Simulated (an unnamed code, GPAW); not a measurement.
**The basis that the transmission of graphene, current along zigzag, 1 cells wide; one C replaced by O needs**

How well does graphene, current along zigzag, 1 cells wide; one C replaced by O conduct at low bias, and how far do basis and functional move the answer?

Calculated with GPAW 26.7.0 and the unnamed code; unnamed-code plane waves; Landauer transmission by layers, zero bias; PAW set soft_1, in the first sound run; inputs show where later runs differ.

**1. Starting point**

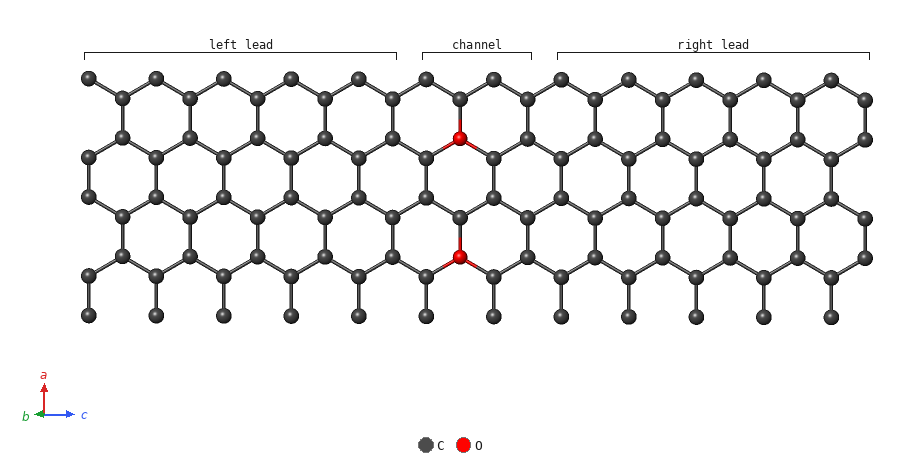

The starting structure, seen from the side, with the c axis across the page (carbon dark grey, oxygen red). 2×1×1 cells are drawn. Some periodic images of atoms are drawn too.

The cell holds 48 atoms: 47 C and 1 O. Cell: a = 4.261 Å, b = 12.000 Å, c = 29.520 Å, α = 90.0°, β = 90.0°, γ = 90.0°. Regions: left lead, 20 atoms (20 C); channel, 8 atoms (7 C and 1 O); right lead, 20 atoms (20 C). Vacuum lies along b. The structure is stacked along c, and the current runs across the ab planes.

**2. Plane waves, r2SCAN**

Plane waves give the reference curve, free of the bias of atom-centred orbitals.

input.yaml reads:

```yaml
crystal:
  lattice:
    - [4.2608449866, 0.0, 0.0]
    - [0.0, 12.0, 0.0]
    - [0.0, 0.0, 29.52]
  atoms:
    - { symbol: C, position: [0.0, 0.5, 0.0208333333] }
    - { symbol: C, position: [0.333333333, 0.5, 0.0208333333] }
    - { symbol: C, position: [0.5, 0.5, 0.0625] }
    - { symbol: C, position: [0.833333333, 0.5, 0.0625] }
    - { symbol: C, position: [0.0, 0.5, 0.1041666667] }
    - { symbol: C, position: [0.333333333, 0.5, 0.1041666667] }
    - { symbol: C, position: [0.5, 0.5, 0.1458333333] }
    - { symbol: C, position: [0.833333333, 0.5, 0.1458333333] }
    - { symbol: C, position: [0.0, 0.5, 0.1875] }
    - { symbol: C, position: [0.333333333, 0.5, 0.1875] }
    - { symbol: C, position: [0.5, 0.5, 0.2291666667] }
    - { symbol: C, position: [0.833333333, 0.5, 0.2291666667] }
    - { symbol: C, position: [0.0, 0.5, 0.2708333333] }
    - { symbol: C, position: [0.333333333, 0.5, 0.2708333333] }
    - { symbol: C, position: [0.5, 0.5, 0.3125] }
    - { symbol: C, position: [0.833333333, 0.5, 0.3125] }
    - { symbol: C, position: [0.0, 0.5, 0.3541666667] }
    - { symbol: C, position: [0.333333333, 0.5, 0.3541666667] }
    - { symbol: C, position: [0.5, 0.5, 0.3958333333] }
    - { symbol: C, position: [0.833333333, 0.5, 0.3958333333] }
    - { symbol: C, position: [0.0, 0.5, 0.4375] }
    - { symbol: C, position: [0.333333333, 0.5, 0.4375] }
    - { symbol: O, position: [0.5, 0.5, 0.4791666667] }
    - { symbol: C, position: [0.833333333, 0.5, 0.4791666667] }
    - { symbol: C, position: [0.0, 0.5, 0.5208333333] }
    - { symbol: C, position: [0.333333333, 0.5, 0.5208333333] }
    - { symbol: C, position: [0.5, 0.5, 0.5625] }
    - { symbol: C, position: [0.833333333, 0.5, 0.5625] }
    - { symbol: C, position: [0.0, 0.5, 0.6041666667] }
    - { symbol: C, position: [0.333333333, 0.5, 0.6041666667] }
    - { symbol: C, position: [0.5, 0.5, 0.6458333333] }
    - { symbol: C, position: [0.833333333, 0.5, 0.6458333333] }
    - { symbol: C, position: [0.0, 0.5, 0.6875] }
    - { symbol: C, position: [0.333333333, 0.5, 0.6875] }
    - { symbol: C, position: [0.5, 0.5, 0.7291666667] }
    - { symbol: C, position: [0.833333333, 0.5, 0.7291666667] }
    - { symbol: C, position: [0.0, 0.5, 0.7708333333] }
    - { symbol: C, position: [0.333333333, 0.5, 0.7708333333] }
    - { symbol: C, position: [0.5, 0.5, 0.8125] }
    - { symbol: C, position: [0.833333333, 0.5, 0.8125] }
    - { symbol: C, position: [0.0, 0.5, 0.8541666667] }
    - { symbol: C, position: [0.333333333, 0.5, 0.8541666667] }
    - { symbol: C, position: [0.5, 0.5, 0.8958333333] }
    - { symbol: C, position: [0.833333333, 0.5, 0.8958333333] }
    - { symbol: C, position: [0.0, 0.5, 0.9375] }
    - { symbol: C, position: [0.333333333, 0.5, 0.9375] }
    - { symbol: C, position: [0.5, 0.5, 0.9791666667] }
    - { symbol: C, position: [0.833333333, 0.5, 0.9791666667] }
kpoints:
  mp_grid: { grid: [10, 1, 2] }
hamiltonian:
  xc: r2scan
  pseudopotentials: { kind: paw, paw: { folder: soft_1 } }
scf:
  occupations: { method: fermi_dirac, width: 0.1 }
output:
  transmission: { leads: [[0, 4]], e_range: [-1.5, 1.5], de: 0.075, kmesh: [27, 1] }
  write_potential: true
  write_density: true
  volumetric_format: npy
```

Started as:

```
> dft run input.yaml --threads 4 --pin off --max-ram 12288MiB --backend cpu --events-out ev --progress --plain --runs-dir out
```

Numbers of over 12 decimals in the logs are rounded to 6 here.

What it wrote:

```text
Engine: dft, aarch64-unknown-linux-gnu
Pseudopotentials: kind: paw
Pseudopotential: C, paw, valence charge 4, recommended cutoff 500 eV (meta_gga), soft_1/C.paw
Pseudopotential: O, paw, valence charge 6, recommended cutoff 500 eV (meta_gga), soft_1/O.paw
Functional definition: r2SCAN
  parameter k0 = 0.174
  parameter k1 = 0.065
  parameter a1 = 4.9479
  exchange = r2scan_x(k0 = k0, k1 = k1, a1 = a1)
  correlation = r2scan_c
Crystal: 48 atoms, lattice volume = 1509.362 Å³
Basis set: ecut = 500 eV, 38311 PW (Γ), exchange–correlation on 128×360×864 points (64 copies of the dense FFT grid, shifted against one another)
Bands: 145, of which v1, the nominal top of the filled ones, is band 97 counted from 1 (96 counted from 0)
Symmetry: 4 space group operations
Space group: Pmm2 (ITA 25), of the structure as read, at distance tolerance 1.1e-4 Å
k-points: 12 of 20 (time reversal used)
Non-local potential: C, projectors of the file, l = 0: 2, l = 1: 2, l = 2: 1
Non-local potential: O, projectors of the file, l = 0: 2, l = 1: 2, l = 2: 1
PAW form: soft (Blöchl's): semilocal exchange-correlation on the pseudo side does not see the compensation charge
PAW frozen core: C, regenerated for the run's functional (the file was generated under x = pbe(κ = 0.804, μ = 0.219515), c = pbe(β = 0.066725))
PAW frozen core: O, regenerated for the run's functional (the file was generated under x = pbe(κ = 0.804, μ = 0.219515), c = pbe(β = 0.066725))
PAW one-centre angular grid: C, 302 points (default); XC on 219 of its mesh's 2255 points in the sphere
PAW one-centre angular grid: O, 302 points (default); XC on 160 Gauss nodes
Initial density: superposition of atomic densities (neutral atoms: chi_scale 0, normalization atom)
Initial wavefunctions: pseudopotential atomic-orbital guess
Functional: x = r2scan, c = r2scan; τ floored in thin density (d = 2e-4 eV/Å³)
SCF iter   1: F=—  HF=-12412.048763 eV  |F-HF|=—  |Δ(HF+E_count)|=         —  Δρ=6.62e-2  dr2=7.59e1  dr2_τ=1.41e1  ethr=3.10e-3  ⟨swp⟩=12.1  Hψ=11867  notcnv=0  defer=243
preconditioner: auto → LDOS  [metal: Δε(μ)=0.029 eV  Ē_g=16.593 eV  σ=0.100 eV  W_gap=0.07  n_scr=198 (ndim 8)  ℏωp=13.1 eV  f_vac=0.643  D(μ)=4.18/eV (n_scr^D=16)  β→1.0]
SCF iter   2: F=—  HF=-12392.141238 eV  |F-HF|=—  |Δ(HF+E_count)|=    1.99e1  Δρ=2.15e-2  dr2=7.45e0  dr2_τ=1.37e0  ethr=3.10e-3  ⟨swp⟩=7.4  Hψ=5416  notcnv=0  defer=391
SCF iter   3: F=—  HF=-12390.119163 eV  |F-HF|=—  |Δ(HF+E_count)|=    2.02e0  Δρ=6.30e-3  dr2=1.53e0  dr2_τ=6.96e-2  ethr=3.10e-3  ⟨swp⟩=4.4  Hψ=3695  notcnv=0  defer=391
SCF iter   4: F=—  HF=-12389.820859 eV  |F-HF|=—  |Δ(HF+E_count)|=   2.98e-1  Δρ=1.75e-3  dr2=3.54e-2  dr2_τ=2.51e-3  ethr=7.91e-4  ⟨swp⟩=3.3  Hψ=2813  notcnv=0  defer=389
SCF iter   5: F=—  HF=-12389.838961 eV  |F-HF|=—  |Δ(HF+E_count)|=   1.81e-2  Δρ=6.16e-4  dr2=1.16e-2  dr2_τ=9.57e-4  ethr=1.83e-5  ⟨swp⟩=2.2  Hψ=2893  notcnv=0  defer=390
SCF iter   6: F=—  HF=-12389.837062 eV  |F-HF|=—  |Δ(HF+E_count)|=   1.90e-3  Δρ=2.03e-4  dr2=9.94e-4  dr2_τ=7.39e-5  ethr=5.98e-6  ⟨swp⟩=2.2  Hψ=2439  notcnv=0  defer=390
SCF iter   7: F=—  HF=-12389.837070 eV  |F-HF|=—  |Δ(HF+E_count)|=   7.85e-6  Δρ=1.04e-4  dr2=1.89e-4  dr2_τ=7.81e-6  ethr=5.13e-7  ⟨swp⟩=2.0  Hψ=2070  notcnv=0  defer=390
SCF iter   8: F=—  HF=-12389.837114 eV  |F-HF|=—  |Δ(HF+E_count)|=   4.42e-5  Δρ=4.98e-5  dr2=6.30e-5  dr2_τ=1.98e-6  ethr=9.75e-8  ⟨swp⟩=2.0  Hψ=2392  notcnv=0  defer=390
SCF iter   9: F=—  HF=-12389.837573 eV  |F-HF|=—  |Δ(HF+E_count)|=   4.59e-4  Δρ=2.20e-5  dr2=1.22e-5  dr2_τ=4.54e-7  ethr=3.25e-8  ⟨swp⟩=2.0  Hψ=2340  notcnv=0  defer=390
SCF iter  10: F=—  HF=-12389.837573 eV  |F-HF|=—  |Δ(HF+E_count)|=   7.75e-8  Δρ=7.22e-6  dr2=6.65e-7  dr2_τ=6.47e-8  ethr=6.27e-9  ⟨swp⟩=2.0  Hψ=2389  notcnv=0  defer=390
SCF iter  11: F=—  HF=-12389.837573 eV  |F-HF|=—  |Δ(HF+E_count)|=   4.68e-7  Δρ=3.46e-6  dr2=1.59e-7  dr2_τ=1.47e-8  ethr=5.15e-11  ⟨swp⟩=36.6  Hψ=17463  notcnv=0
SCF iter  12: F=-12389.837574 eV  HF=-12389.837574 eV  |F-HF|=6.43e-8  |Δ(HF+E_count)|=   2.47e-7  Δρ=1.66e-6  dr2=4.75e-8  dr2_τ=4.37e-9  ethr=5.15e-11  ⟨swp⟩=7.3  Hψ=5676  notcnv=0
SCF 1 converged in 12 iterations: F = -12389.837574 eV  dr2 = 4.75e-8
  greatest PAW one-centre occupation: 0.852 electrons in one spin orbital (limit 2), on the O atom at site 22 (counted from 0), in its partial waves of l = 0
transmission: 61 of 574 steps passed
transmission: 118 of 574 steps passed
[...]
transmission: 574 of 574 steps passed
WARN: The output density's exchange-correlation potential varies sharply where the density is thin. Do not read a vacuum level from v_tot or v_xc, or from such a field of the output density. On a cell that repeats whose density bears no net charge and no dipole along the vacuum's axis use v_es (v_loc + v_h of the components); under efield.dipole_correction with no amplitude use v_es + v_field, which holds any externa [...]
SCF converged after 12 iterations
Free energy (F): -12389.837574 eV
Harris-Foulkes:  -12389.837574 eV  (|F-HF|=6.43e-8)
Internal energy: -12389.769427 eV  (E = F + TS)
E sigma→0 (E₀):  -12389.803500 eV
Entropy (-TS):   -0.068147 eV (-1.420 meV/atom)
Fermi energy:    -0.754845 eV
--- Per-component energies (eV) ---
  E_band       = -2150.661515
  E_kinetic    = 4325.760376
  E_local      = -44796.575604  (includes V_loc(G=0)·N_el)
  E_nonlocal   = 1135.487718
  E_hartree    = 20255.067986
  E_xc         = -2234.082621
  E_vxc        = -3086.113335  (∫ρ·V_xc dr)
  E_paw        = -4941.751347  (= ΣΔE_a)
  E_vpaw       = -415.141268  (= ΣTr[D̂ρ^β])
  E_aug_tail   = 0.000300  (compensation charges beyond the density's cutoff)
  E_vtau       = 175.779789  (kinetic-family band-sum trace: ∫τ·v_τ [+ j·A + Jᵃ·Aᵃ] dr)
  E_ewald      = 13867.520080
  E_core_change = -1.196315  (= ΣΔE_core)
  E_smearing   = -0.068147  (= −TS)
  E_closure    = 0.000000  (closes the sum)
  Σ components = -12389.837574   (vs F -12389.837574, Δ=0.00e0)
--- Band table (eV; the first three rows and the last of 12) ---
  k-point 0: bands = [... 93 lower, -2.2227, -1.6934, -1.1778, -1.1612, -1.1234, -0.5905, -0.1255, 0.1148, ... 44 higher]
  k-point 1: bands = [... 93 lower, -1.8317, -1.7574, -1.7152, -1.1138, -0.5945, -0.5376, -0.4863, -0.1445, ... 44 higher]
  k-point 2: bands = [... 93 lower, -2.5749, -2.0269, -1.9399, -1.3475, -0.4281, 0.0152, 0.2658, 0.2677, ... 44 higher]
  k-point 11: bands = [... 93 lower, -3.9073, -3.6217, -3.6192, -0.8642, 0.5447, 1.0153, 1.0377, 1.5214, ... 44 higher]
--- Transmission ---
  basis      : 529 plane waves across, 41 finite elements along
  points     : 14, standing for a mesh of 27 x 1
  energies   : 41 from -1.500000 to 1.500000 eV about the Fermi level, 0.075000 eV apart; the leads are filled to 0.000000 eV, and channels, transmission and decay are at -0.000000 eV
  crystal 0  : C4, at the sites [0, 4], period 2.4600 Å, over 28.29 Å; its Hamiltonian steps by up to 17.3 meV
    offset         : up to 0.0000 Å between an atom of the period and one for which it stands
    channels       : 7.407407e-2 a spin
    conductance    : none, the energies end too early or step too widely for 300 K: set another output.transmission.e_range or a lower de, or, where they end at an eighth of basis.ecutwfc, a higher one
    slowest decay  : 0.0483 /Å at (0.0370, 0.0000)
  junction   : crystal 0 to crystal 0, -0.53 to 26.53 Å
    transmission   : 3.670952e-2 a spin
    conductance    : none, the energies end too early or step too widely for 300 K: set another output.transmission.e_range or a lower de, or, where they end at an eighth of basis.ecutwfc, a higher one
```

Run time: 23 min. Hardware: 4 threads of Arm Neoverse V2, shared host; peak memory 8.4 GiB.

This step gave:

| Quantity | Value |
| --- | --- |
| free energy | -12389.8376 eV |
| smearing term TS | 0.06815 eV |
| symmetry operations | 4 |
| lead level | 0 eV from the Fermi level |
| transmission at the Fermi level (one spin) | 0.03671 |
| open channels of the lead at the Fermi level (one spin) | 0.07407 |
| step of the potential along the lead | 17.3 meV |
| offset of the lead | 0 Å |
| slowest decay of the lead | 0.0483 Å⁻¹ |

One spin. Table of transmission, zone mean by energy, zero at the Fermi level:

```
energy (eV)  transmission, zone mean
      -1.50                    0.255
      -1.27                    0.210
      -1.05                    0.166
      -0.82                    0.129
      -0.60                    0.101
      -0.38                   0.0377
      -0.15                   0.0373
       0.00                   0.0367
       0.15                   0.0366
       0.38                    0.110
       0.60                    0.183
       0.82                    0.256
       1.05                    0.331
       1.27                    0.403
       1.50                    0.536
```

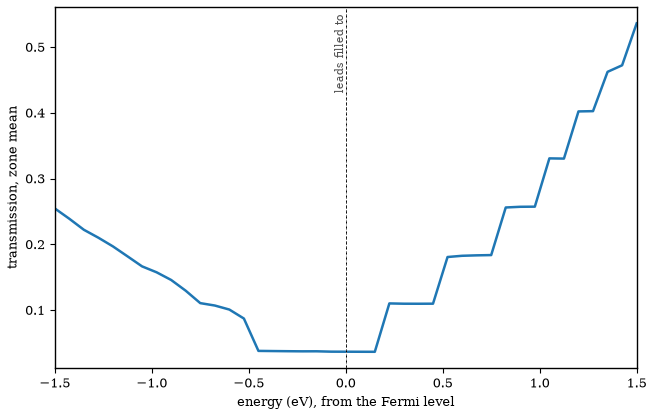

Transmission, zone mean against energy.

One spin. Open channels, zone mean against energy, zero at the Fermi level:

```
energy (eV)  open channels, zone mean
    -1.5000                     0.667
    -1.2750                     0.519
    -0.9750                     0.370
    -0.7500                     0.222
    -0.5250                     0.222
    -0.2250                    0.0741
     0.0000                    0.0741
     0.2250                     0.222
     0.5250                     0.370
     0.7500                     0.370
     0.9750                     0.519
     1.2750                     0.815
     1.5000                      1.11
```

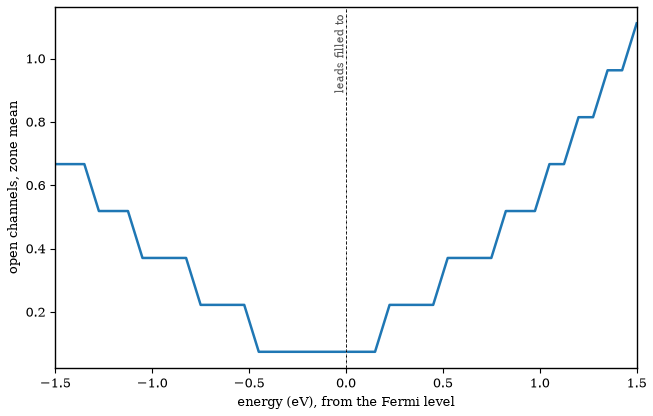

Open channels, zone mean, plotted against energy.

At -0.0000 eV from the Fermi level; k in fractions of b1, b2; points that symmetry leaves. k resolved, by row:

```
spin       k1  k2   weight  t_junction_0  channels_crystal_0
   -        0   0  0.03704        0.9912                   2
   -  0.03704   0  0.07407             0                   0
   -  0.07407   0  0.07407             0                   0
   -   0.1111   0  0.07407             0                   0
   -   0.1481   0  0.07407             0                   0
   -   0.1852   0  0.07407             0                   0
   -   0.2222   0  0.07407             0                   0
   -   0.2593   0  0.07407             0                   0
   -   0.2963   0  0.07407             0                   0
   -   0.3333   0  0.07407             0                   0
   -   0.3704   0  0.07407             0                   0
   -   0.4074   0  0.07407             0                   0
   -   0.4444   0  0.07407             0                   0
   -   0.4815   0  0.07407             0                   0
```

Crystal 0, spin -, k parallel (0, 0); distinct values, listed up to 1.5 1/Å. Im kz of the slowest decaying states against energy, zero at the Fermi level:

```
energy (eV)  decay 1 (Å⁻¹)  decay 2 (Å⁻¹)  decay 3 (Å⁻¹)  decay 4 (Å⁻¹)
    -1.5000          0.352          0.471          0.513           1.14
    -1.2750          0.367          0.474          0.540           1.11
    -0.9750          0.384          0.476          0.572           1.07
    -0.7500          0.396          0.477          0.595           1.05
    -0.5250          0.406          0.478          0.616           1.02
    -0.2250          0.419          0.478          0.643          0.977
     0.0000          0.427          0.478          0.663          0.945
     0.2250          0.434          0.477          0.682          0.913
     0.5250          0.442          0.476          0.707          0.867
     0.7500          0.447          0.474          0.727          0.829
     0.9750          0.452          0.472          0.757          0.779
     1.2750          0.457          0.468          0.754          0.763
     1.5000          0.460          0.465          0.667          0.736
```

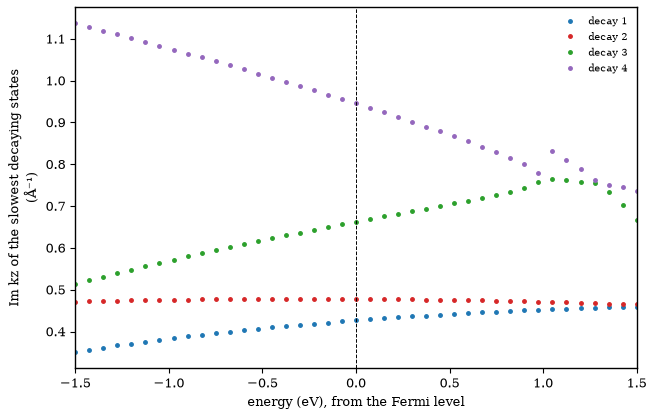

Im kz of the slowest decaying states against energy.

Crystal 0, spin -, k parallel (0, 0). Table of Re kz of states that move upwards by energy, zero at the Fermi level:

```
energy (eV)  channel 1 (Å⁻¹)  channel 2 (Å⁻¹)
    -1.5000            -1.06            0.576
    -1.2750            -1.03            0.629
    -0.9750           -0.984            0.694
    -0.7500           -0.950            0.740
    -0.5250           -0.915            0.782
    -0.2250           -0.866            0.836
     0.0000           -0.828            0.874
     0.2250           -0.786            0.911
     0.5250           -0.725            0.958
     0.7500           -0.673            0.992
     0.9750           -0.612             1.03
     1.2750           -0.504             1.07
     1.5000           -0.371             1.10
```

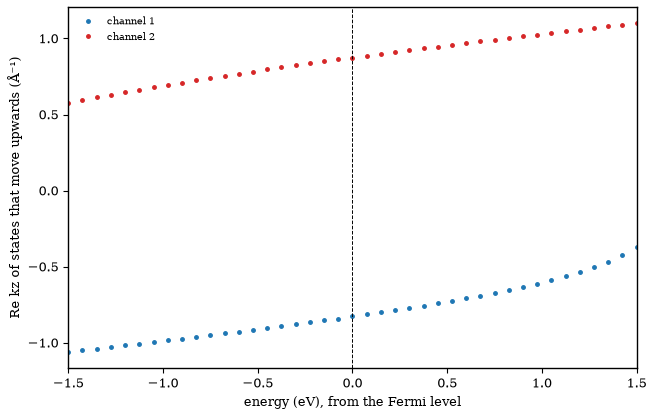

Re kz of states that move upwards, plotted against energy.

The electrostatic potential energy of an electron (with the applied field's), less the Fermi level, planar mean oscillates, so the rows of the table below give means over windows of 1.23 Å about each position, cut where the curve ends. Its first 14 maxima inside the range that stand out by 2 % of the span (Å: eV): 1.2: 2.24, 2.5: 2.23, 3.7: 2.22, 4.9: 2.20, 6.2: 2.17, 7.4: 2.13, 8.6: 2.08, 9.8: 2.01, 11.1: 1.91, 12.3: 1.75, 13.5: 1.46, 14.8: 1.46, 16.0: 1.75, 17.2: 1.91. Its first 14 minima: 0.7: 0.716, 1.9: 0.710, 3.1: 0.697, 4.4: 0.682, 5.6: 0.658, 6.8: 0.624, 8.1: 0.584, 9.3: 0.520, 10.5: 0.427, 11.8: 0.310, 13.0: 0.0524, 14.2: 0.125, 15.3: 0.0524, 16.5: 0.310.

Table of electrostatic potential energy of an electron (with the applied field's), less the Fermi level, planar mean by z; means over each step:

```
z (Å)  electrostatic potential energy of an electron (with the applied field's), less the Fermi level, planar mean (eV)
 0.61                                                                                                              1.41
 1.84                                                                                                              1.41
 3.08                                                                                                              1.39
 4.30                                                                                                              1.38
 5.54                                                                                                              1.36
 6.77                                                                                                              1.32
 8.00                                                                                                              1.28
 9.22                                                                                                              1.22
10.46                                                                                                              1.13
11.69                                                                                                              1.01
12.92                                                                                                             0.775
14.14                                                                                                             0.717
15.38                                                                                                             0.775
16.61                                                                                                              1.01
17.83                                                                                                              1.13
19.06                                                                                                              1.22
20.29                                                                                                              1.28
21.52                                                                                                              1.32
22.75                                                                                                              1.36
23.98                                                                                                              1.38
25.21                                                                                                              1.39
26.44                                                                                                              1.41
27.67                                                                                                              1.41
28.90                                                                                                              1.32
```

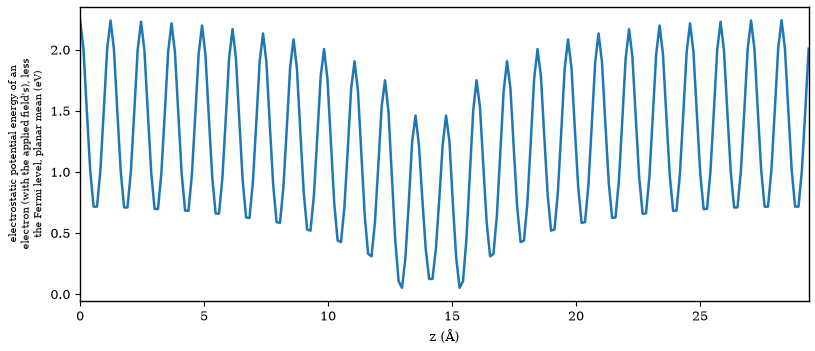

Electrostatic potential energy of an electron (with the applied field's), less the Fermi level, planar mean against z.

(Continued in part 2 of 3.)

[Logs are printed without paths, hosts, clocks, repeated set-up lines and the standing remarks that a program may print on its own settings, such as how far it seeks lower states.]

[Hosts, paths, dates, database ids (printed as entryN), source tags and the programs' standing remarks are cut or masked in the printed files.]
